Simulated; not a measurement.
## Electronic structure of CH6NO3Ta in real space

Input

```
crystal:
  periodic: [false, false, false]
  atoms:
    - {symbol: C, position_ang: [-0.322636, -1.963705, 0.581268]}
    - {symbol: "N", position_ang: [-0.097301, -0.622683, 0.185309]}
    - {symbol: O, position_ang: [1.930004, 1.171856, -1.092710]}
    - {symbol: O, position_ang: [-1.157017, 1.543913, -1.588439]}
    - {symbol: O, position_ang: [0.069846, 2.173559, 1.241952]}
    - {symbol: Ta, position_ang: [0.184430, 1.054614, -0.309926]}
    - {symbol: H, position_ang: [0.549864, -2.606838, 0.364816]}
    - {symbol: H, position_ang: [-1.189847, -2.405335, 0.057209]}
    - {symbol: H, position_ang: [-0.523441, -2.042486, 1.665334]}
    - {symbol: H, position_ang: [2.633785, 0.541087, -1.257914]}
    - {symbol: H, position_ang: [-1.901849, 1.087934, -1.985650]}
    - {symbol: H, position_ang: [-0.098835, 2.012883, 2.172650]}
basis:
  gaussian:
    orbitals: def2-SVPD
magnetization:
  spin_polarized: false
hamiltonian:
  xc: pbe0
output: {forces: true, orbitals: {seedname: orbitals}}
```

Run with:

```sh
dft run input.yaml --threads 2 --pin off --max-ram 6090MiB --events-out events.jsonl --progress --plain --runs-dir runs
```

Geometry: PBE0-D4/def2-SVP; core potentials replace the inner electrons of Ta.

These are results of isolated molecule in a Gaussian basis; Kohn-Sham density functional theory, functional PBE0, not measurements.

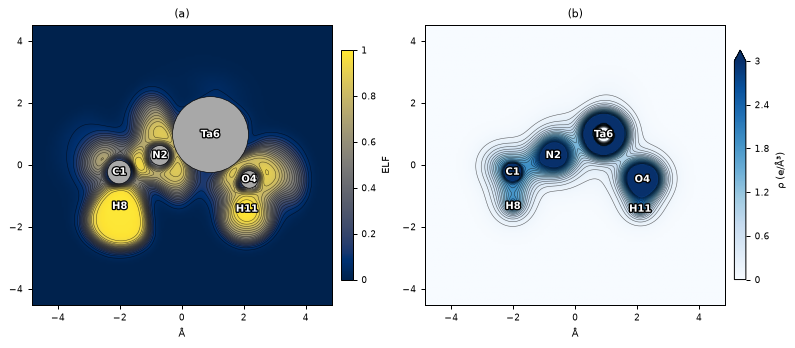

Figure 1. (a) ELF; (b) electron density on the plane of atoms N2, Ta6 and O4. Grey discs cover the atomic cores in the ELF map.

Q: Interpret the plot.

A: The plane passes through C, N, O, Ta and H nuclei. C–N (1.42 Å): ρ is about 2 e/Å³ halfway; the ELF peaks at about 0.95 between the atoms; localised, covalent bonding. Ta–N (1.77 Å): the density is about 1.4 e/Å³ at the midpoint; the ELF peaks at about 0.75 in the valence shell of N, 0.5 Å from its nucleus, and drops to about 0.30 between the two atoms. Ta–O (1.92 Å): ρ is about 0.96 e/Å³ halfway; the ELF peaks at about 0.85 in the valence shell of O, 0.6 Å from its nucleus, and drops to about 0.20 between the two atoms. O–H (0.96 Å): ρ at the midpoint is about 3.7 e/Å³; the ELF climbs to about 1 towards the hydrogen, as it does in any bond to H: a covalent bond by its length. C–H (1.11 Å): ρ is about 1.9 e/Å³ halfway; the ELF climbs to about 1 towards the hydrogen (a covalent bond by its length).

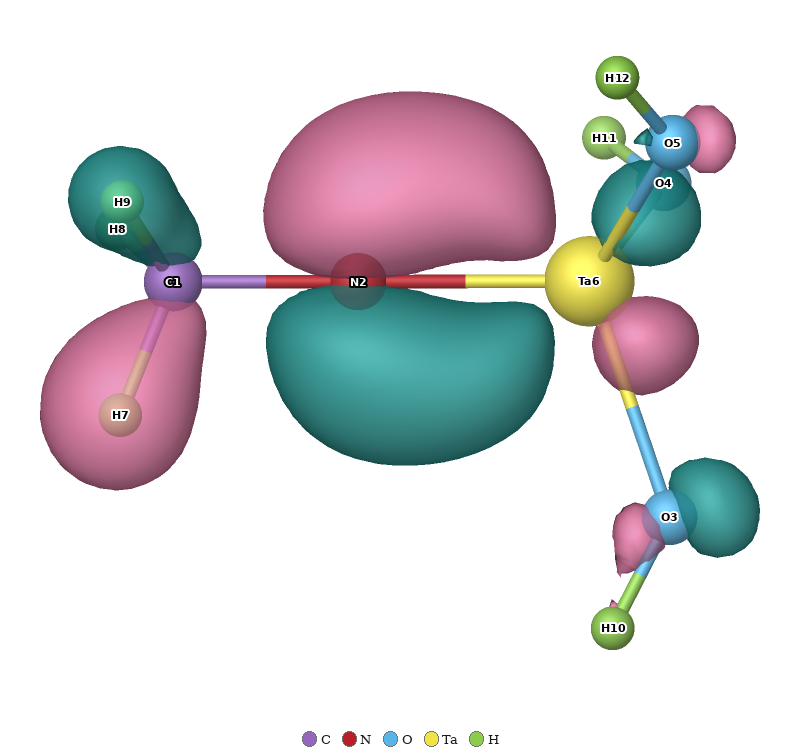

Figure 2. The HOMO at ±0.15 Å⁻³ᐟ² (teal and pink are the two phases), seen across its widest extent.

Q: Describe this orbital and give its energy.

A: Its weight (Hirshfeld) is mainly on N2 (about 50 %), Ta6 (about 25 %) and C1 (about 10 %). It is one of a degenerate set, so its orientation is arbitrary. Its energy is −7.17 eV.

Time and hardware: the run behind this (12 atoms in its input) took 8.4 s on 2 threads of Arm Neoverse V2. The host was shared, and the program was a development build.
